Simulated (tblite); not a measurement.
# Frequency calculation, with input and output: C5H8BrO

- system: C5H8BrO, multiplicity 2
- method: GFN2-xTB harmonic vibrations, gas phase (tblite 0.8.0)

It belongs to a series of runs on one base structure; here: H removed from O.

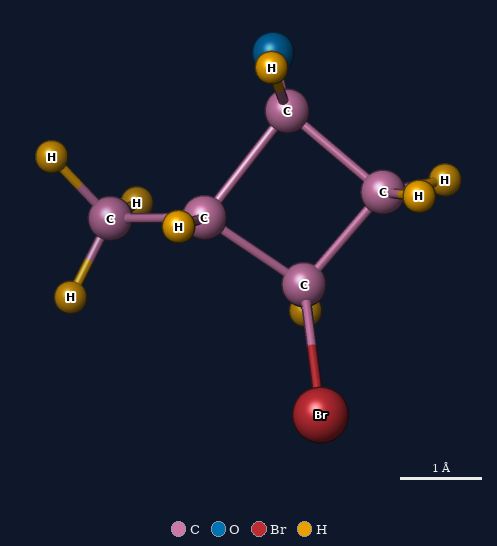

*The structure as given in the input (ball-and-stick view, seen at a tilt).*

**Input**
```
{"job": {"kind": "ir", "xc": "GFN2-xTB", "basis": "xTB"}, "charge": 0, "multiplicity": 2}
C     -1.739197     0.281062     0.568162
C     -0.554039    -0.350452    -0.102452
C      0.794225    -0.569280     0.858713
O      0.757443     0.046004     1.974528
C      1.636545    -0.007625    -0.317288
C      0.352293     0.512319    -0.961535
Br     0.162840     0.213240    -2.886470
H     -1.447912     1.181727     1.102810
H     -2.485942     0.533308    -0.185905
H     -2.186019    -0.410636     1.277972
H     -0.811678    -1.296393    -0.577049
H      0.839403    -1.674524     0.955002
H      2.354555     0.758925    -0.035497
H      2.125013    -0.787542    -0.896752
H      0.198054     1.577857    -0.796149
```

The first line tells a small driver script what to run in tblite; the rest is the geometry in Å.

Run as:
```bash
OMP_NUM_THREADS=1 python <driver script> task.json out
```

**Output**
```
mode    cm-1     km/mol
  1      54.4     10.31
  2     155.3      5.93
  3     180.9      0.53
  4     222.9      6.57
  5     230.5     10.64
  6     292.4      3.75
  7     406.7     30.72
  8     448.2      6.37
  9     472.1      7.72
 10     554.3     12.63
 11     632.1      5.58
 12     885.2      4.11
 13     905.7      7.24
 14     958.0     18.31
 15     986.9     17.95
 16     998.1      1.11
 17    1020.6     20.71
 18    1088.6      2.39
 19    1104.9     19.86
 20    1119.8     10.66
 21    1145.9      6.41
 22    1198.8     17.33
 23    1205.4     16.25
 24    1212.4     27.41
 25    1245.5      4.73
 26    1308.1      9.56
 27    1381.2     83.34
 28    1395.0     14.36
 29    1443.0      9.51
 30    1446.4      7.66
 31    1477.8      7.91
 32    2669.8     28.55
 33    2980.9      2.17
 34    2989.0     15.63
 35    2994.8      9.22
 36    3019.7     13.23
 37    3031.0      7.66
 38    3046.4      8.98
 39    3052.2      6.25
```

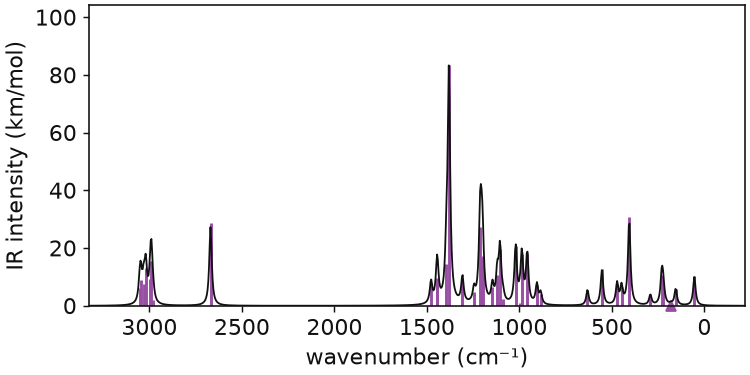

*Harmonic infrared spectrum, unscaled: sticks (degenerate modes added up, dark ones marked on the axis) with a Lorentzian envelope of 16 cm⁻¹ full width, scaled to the tallest stick.*

39 modes from 54 to 3052 cm⁻¹, none imaginary. The strongest line is at 1381 cm⁻¹ (83 km/mol).

**Results in brief**

| quantity | value |
| --- | --- |
| outcome | converged |
| total energy | −621.5533 eV |
| zero-point energy | 72.8530 kcal/mol |
| hardware | 1 CPU thread, shared host |
| peak memory | 0.17 GiB |

Time and hardware: the GFN2-xTB harmonic vibrations run behind this (15 atoms in its input) took 0.47 s of wall time on one thread of Arm Neoverse V1. The machine was shared with other jobs, which can slow a run.
